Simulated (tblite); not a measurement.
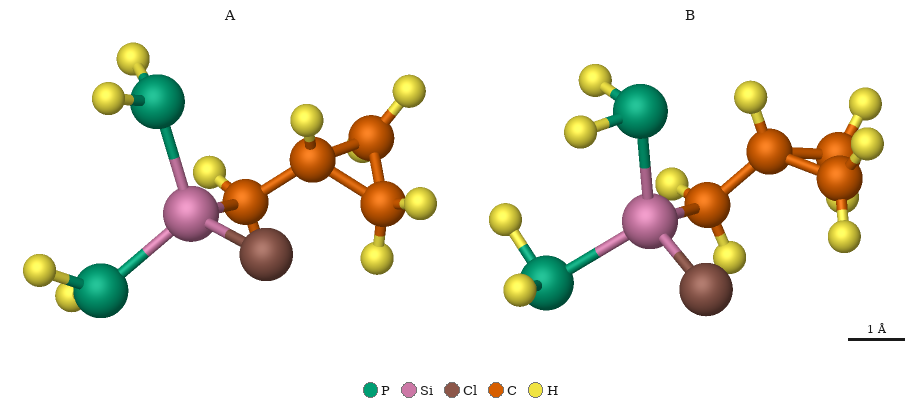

Two geometries of C₄H₁₁ClP₂Si, drawn at one scale. One is the start of a relaxation, the other its converged end. Style: ball-and-stick. Shown at a tilt.

Level of theory: GFN2-xTB geometry optimisation, gas phase (tblite 0.8.0). 

**Which of the two is the end point?**

Structure B is the relaxed one. The largest move after the best rigid fit is that of an H atom, 1.58 Å. By element the largest moves are H 1.58 Å, Cl 0.79 Å, C 0.62 Å, P 0.59 Å, Si 0.20 Å. Among the contacts that change: P–Si 2.167 → 2.278 Å, H–P 1.464 → 1.385 Å, P–Si 2.196 → 2.273 Å, Cl–Si 2.105 → 2.042 Å. Bond angles that change, for instance: H–P–H 114.5° → 92.3°, Si–P–H 115.4° → 94.5°, Si–P–H 114.2° → 95.1°. Among other motions, torsion angles change about C–C by about 30°, C–Si by about 25°. Over 185 geometry steps the energy falls by 2.028 eV. Cost: 3.7 s on 1 thread of Arm Neoverse N1 (shared host).
